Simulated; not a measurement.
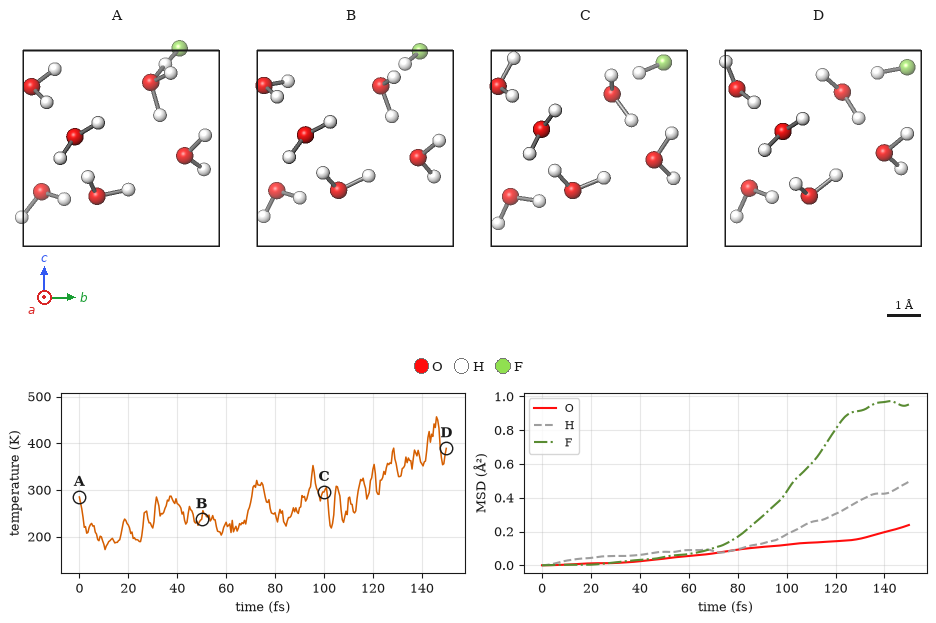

Molecular dynamics of a periodic cell with 6 H2O + 1 HF at 0.994 g/cm³, 150 fs long. Frames (A at 0 fs, B at 50 fs, C at 100 fs, D at 150 fs) and the history of the run. Style: ball-and-stick. Shown: the simulation cell, along the a axis. Atoms that leave the cell re-enter on the other side.

All numbers below come from DFT LDA, scalar-relativistic, plane waves, PAW. Set-up: plane-wave cutoff 420 eV; k-point mesh 1 × 1 × 1; Fermi-Dirac smearing 0.02 eV; Langevin thermostat (NVT); set temperature 300 K; time step 0.5 fs; friction 0.02 per fs.

The input:
```yaml
crystal:
  lattice:
    - [5.981424, 0.0, 0.0]
    - [0.0, 5.981424, 0.0]
    - [0.0, 0.0, 5.981424]
  atoms:
    - { symbol: O, position: [0.33495026, 0.64684289, 0.83333725] }
    - { symbol: H, position: [0.45782143, 0.7488004, 0.88149887] }
    - { symbol: H, position: [0.32805948, 0.69404584, 0.66611518] }
    - { symbol: O, position: [0.1128107, 0.08968985, 0.27527345] }
    - { symbol: H, position: [0.22958176, 0.20518835, 0.23750956] }
    - { symbol: H, position: [0.06573318, -0.01197895, 0.14508165] }
    - { symbol: O, position: [0.39143562, 0.82040339, 0.45875564] }
    - { symbol: H, position: [0.27038175, 0.91869558, 0.38908101] }
    - { symbol: H, position: [0.47090607, 0.92464403, 0.56326014] }
    - { symbol: O, position: [0.83597801, 0.25967491, 0.55590552] }
    - { symbol: H, position: [0.92421466, 0.37826339, 0.62716439] }
    - { symbol: H, position: [0.94781832, 0.18492996, 0.44656059] }
    - { symbol: O, position: [0.45599298, 0.37251934, 0.25213833] }
    - { symbol: H, position: [0.43449544, 0.53297764, 0.28604815] }
    - { symbol: H, position: [0.57996226, 0.32608611, 0.35062099] }
    - { symbol: O, position: [0.57117345, 0.03847621, 0.81159553] }
    - { symbol: H, position: [0.50209966, 0.15731878, 0.90099633] }
    - { symbol: H, position: [0.70051147, 0.11560734, 0.73169925] }
    - { symbol: F, position: [1.01476729, 0.79412186, 1.00724022] }
    - { symbol: H, position: [1.16551161, 0.72152749, 0.92579273] }
basis:
  ecutwfc: 420.0
kpoints:
  mp_grid: { grid: [1, 1, 1] }
hamiltonian:
  xc: lda
scf:
  occupations: { method: fermi_dirac, width: 0.02 }
  lower_state_search: "off"
md:
  timestep: 0.5
  n_steps: 300
  ensemble: nvt_langevin
  temperature: 300.0
  initial_velocities: maxwell_boltzmann
  seed: 670137
  friction: 0.02
```

Launched with:
```bash
dft run input.yaml --threads 1 --pin off --max-ram 3072MiB --backend cpu --events-out ev --progress --plain --runs-dir out
```

Question: Describe the run.

Answer: In the second half of the run the atoms are, in the root-mean-square, this far from where they began (common drift taken out): F 0.79 Å, H 0.52 Å, O 0.38 Å. The heavy atoms stay within a fraction of a molecule's size of their starting places; so short a run doesn't tell a liquid from a solid. Over the second half the temperature averages 312 K (spread ±55 K). The potential energy is still drifting at the end, so the run hasn't reached equilibrium. The potential energy in the second half lies on average 22.7 meV per atom above the first frame.

Limits of the set-up: the periodic images lie only 6.0 Å apart, so the values are limited by the cell's size.

The run took 57 s on 1 thread of AMD EPYC 9B45 (Zen 5), with other jobs on the host, peak memory 0.37 GiB.
